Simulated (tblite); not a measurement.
Geometry relaxation, with input and output: GeH3

GeH3, multiplicity 2, computed with GFN2-xTB geometry optimisation, gas phase (tblite 0.8.0).

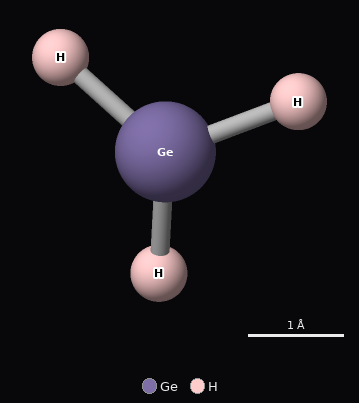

The input geometry (ball-and-stick view, seen at a tilt). Sticks mark near contacts.

Results in brief

| quantity | value |
| --- | --- |
| outcome | converged |
| total energy | −92.2436 eV |
| hardware | 1 CPU thread, shared host |
| peak memory | 0.18 GiB |

Input
```
{"job": {"kind": "relax", "xc": "GFN2-xTB", "basis": "xTB"}, "charge": 0, "multiplicity": 2}
Ge     0.458370    -1.047101    -0.724955
H      0.048596    -1.951756     0.414148
H     -0.517650    -1.026003    -1.901122
H      1.083318     0.293629    -0.391220
```

The first line tells a small driver script what to run in tblite; the rest is the geometry in Å.

Launched with:
```bash
OMP_NUM_THREADS=1 python <driver script> task.json out
```

Output
```
step      E/eV     max force
  0     -91.80607    2.034
  1     -91.88461    1.879
  2     -92.16231    0.658
  3     -92.20529    0.482
  4     -92.21325    0.421
  5     -92.23594    0.244
  6     -92.24097    0.195
  7     -92.24311    0.095
  8     -92.24331    0.061
  9     -92.24343    0.019
 10     -92.24345    0.019
 11     -92.24353    0.013
 12     -92.24355    0.009
 13     -92.24356    0.002
```

Trajectory as extended XYZ (Å, eV, eV/Å), 14 frames, from step=0 to step=13
```
4
Properties=species:S:1:pos:R:3:forces:R:3 step=0 energy=-91.80607
Ge    0.4584   -1.0471   -0.7250    1.4530  -0.9810  -1.0310
H     0.0486   -1.9518    0.4141   -0.5000   0.4880   0.2010
H    -0.5177   -1.0260   -1.9011   -0.2950   0.3400   0.5480
H     1.0833    0.2936   -0.3912   -0.6580   0.1530   0.2810
4
Properties=species:S:1:pos:R:3:forces:R:3 step=1 energy=-91.88461
Ge    0.4791   -1.0611   -0.7397    1.3870  -0.9250  -0.8680
H     0.0415   -1.9448    0.4170   -0.4510   0.4910   0.1390
H    -0.5219   -1.0211   -1.8933   -0.3060   0.3210   0.4790
H     1.0739    0.2958   -0.3872   -0.6300   0.1130   0.2510
4
Properties=species:S:1:pos:R:3:forces:R:3 step=2 energy=-92.16231
Ge    0.5897   -1.1349   -0.8092    0.5500  -0.3390  -0.1210
H     0.0055   -1.9057    0.4282   -0.0850   0.4090  -0.2060
H    -0.5462   -0.9955   -1.8550   -0.0770   0.1510   0.2930
H     1.0237    0.3049   -0.3671   -0.3890  -0.2210   0.0350
4
Properties=species:S:1:pos:R:3:forces:R:3 step=3 energy=-92.20529
Ge    0.6592   -1.1807   -0.8482   -0.1490   0.1150   0.2510
H    -0.0151   -1.8763    0.4294    0.1580   0.2780  -0.3610
H    -0.5604   -0.9789   -1.8284    0.1640   0.0100   0.2090
H     0.9889    0.3047   -0.3559   -0.1720  -0.4030  -0.0990
4
Properties=species:S:1:pos:R:3:forces:R:3 step=4 energy=-92.21325
Ge    0.6525   -1.1760   -0.8422   -0.0760   0.0600   0.1640
H    -0.0116   -1.8745    0.4245    0.1170   0.2670  -0.3050
H    -0.5572   -0.9799   -1.8274    0.1390   0.0200   0.2110
H     0.9889    0.2992   -0.3580   -0.1800  -0.3480  -0.0710
4
Properties=species:S:1:pos:R:3:forces:R:3 step=5 energy=-92.23594
Ge    0.6433   -1.1689   -0.8256    0.0760  -0.0780  -0.2190
H    -0.0002   -1.8512    0.3965   -0.0460   0.1010   0.0200
H    -0.5442   -0.9785   -1.8090    0.0770   0.0220   0.1540
H     0.9737    0.2674   -0.3650   -0.1060  -0.0450   0.0450
4
Properties=species:S:1:pos:R:3:forces:R:3 step=6 energy=-92.24097
Ge    0.6529   -1.1754   -0.8309    0.0090  -0.0350  -0.1910
H    -0.0014   -1.8400    0.3905   -0.0350   0.0410   0.0520
H    -0.5422   -0.9753   -1.7985    0.0750   0.0020   0.0970
H     0.9634    0.2594   -0.3643   -0.0480  -0.0080   0.0420
4
Properties=species:S:1:pos:R:3:forces:R:3 step=7 energy=-92.24311
Ge    0.6630   -1.1827   -0.8400   -0.0620   0.0210  -0.0680
H    -0.0040   -1.8305    0.3879    0.0070   0.0070   0.0250
H    -0.5405   -0.9723   -1.7886    0.0530  -0.0140   0.0240
H     0.9541    0.2543   -0.3624    0.0020  -0.0140   0.0180
4
Properties=species:S:1:pos:R:3:forces:R:3 step=8 energy=-92.24331
Ge    0.6620   -1.1824   -0.8411   -0.0390   0.0120  -0.0450
H    -0.0037   -1.8296    0.3876    0.0070   0.0040   0.0230
H    -0.5392   -0.9724   -1.7875    0.0280  -0.0090   0.0050
H     0.9535    0.2532   -0.3622    0.0040  -0.0070   0.0170
4
Properties=species:S:1:pos:R:3:forces:R:3 step=9 energy=-92.24343
Ge    0.6600   -1.1816   -0.8427   -0.0020  -0.0020  -0.0010
H    -0.0033   -1.8295    0.3884    0.0100   0.0110   0.0060
H    -0.5378   -0.9729   -1.7873   -0.0080  -0.0010  -0.0170
H     0.9537    0.2528   -0.3616    0.0000  -0.0080   0.0120
4
Properties=species:S:1:pos:R:3:forces:R:3 step=10 energy=-92.24345
Ge    0.6597   -1.1815   -0.8428    0.0000  -0.0030   0.0000
H    -0.0031   -1.8295    0.3886    0.0100   0.0110   0.0050
H    -0.5378   -0.9730   -1.7876   -0.0090   0.0000  -0.0170
H     0.9539    0.2528   -0.3614   -0.0010  -0.0080   0.0110
4
Properties=species:S:1:pos:R:3:forces:R:3 step=11 energy=-92.24353
Ge    0.6581   -1.1813   -0.8437    0.0100  -0.0060   0.0050
H    -0.0013   -1.8281    0.3902    0.0030   0.0090  -0.0020
H    -0.5384   -0.9734   -1.7904   -0.0090   0.0030  -0.0070
H     0.9542    0.2515   -0.3592   -0.0040  -0.0060   0.0040
4
Properties=species:S:1:pos:R:3:forces:R:3 step=12 energy=-92.24355
Ge    0.6580   -1.1816   -0.8443    0.0070  -0.0030   0.0030
H    -0.0004   -1.8268    0.3907    0.0010   0.0040  -0.0020
H    -0.5388   -0.9734   -1.7915   -0.0050   0.0020  -0.0020
H     0.9539    0.2506   -0.3581   -0.0030  -0.0020   0.0010
4
Properties=species:S:1:pos:R:3:forces:R:3 step=13 energy=-92.24356
Ge    0.6583   -1.1819   -0.8445    0.0020   0.0000   0.0010
H    -0.0002   -1.8261    0.3907    0.0000   0.0000   0.0000
H    -0.5390   -0.9733   -1.7917   -0.0010   0.0000   0.0000
H     0.9535    0.2501   -0.3577   -0.0010   0.0000   0.0000
```

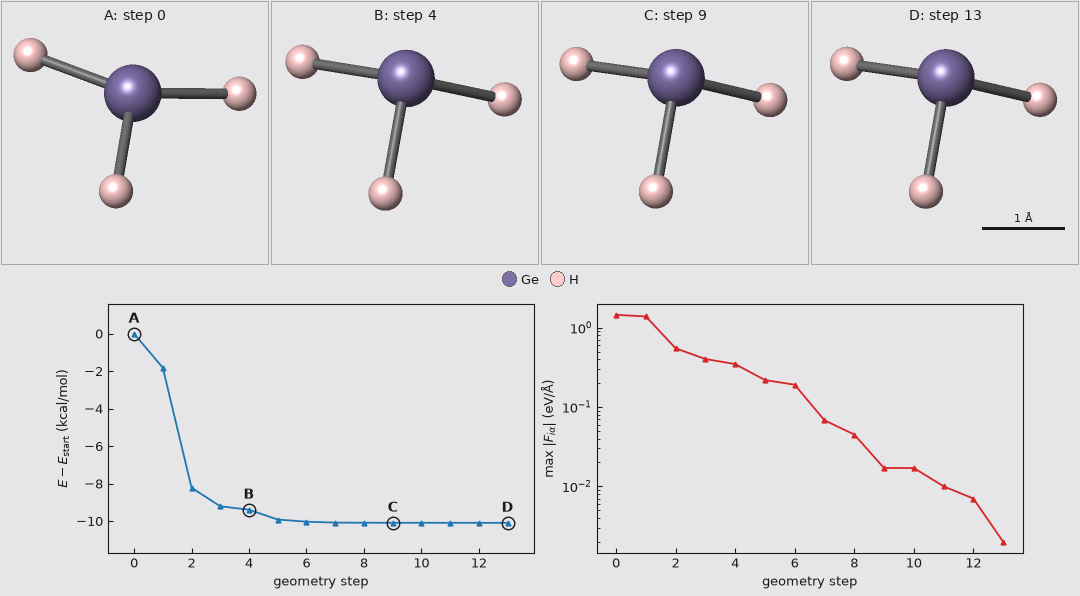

Frames of the relaxation (ball-and-stick view, seen at a tilt) above the curves, on which the letters mark them (steps are counted from 0).

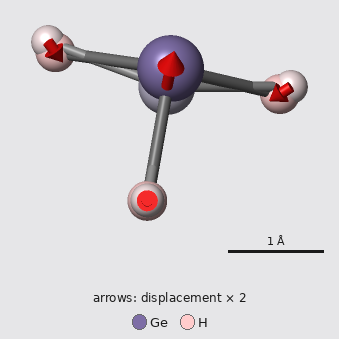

Start (faint) and end (solid) with the displacements as red arrows, magnified 2 times (ball-and-stick view, seen at a tilt). The two geometries are laid on each other by the best rigid fit. Ge1 moves most after the best rigid fit: 0.27 Å. By element the largest moves are Ge 0.27 Å, H 0.14 Å. Among the contacts that change: Ge1–H2 1.511 → 1.541 Å, Ge1–H4 1.516 → 1.541 Å, Ge1–H3 1.529 → 1.541 Å. Among the angles that change: H2–Ge1–H4 118.4° → 102.5°, H2–Ge1–H3 114.5° → 102.6°. The energy falls by 10.1 kcal/mol in 13 geometry steps. The largest force component goes from 1.5 to 0.002 eV/Å. (Atoms are counted from 1 in the order of the input.)

Timing: the GFN2-xTB geometry optimisation behind this (4 atoms in its input) needed 0.11 s of wall time on one thread of Arm Neoverse V1. The machine was shared with other jobs.
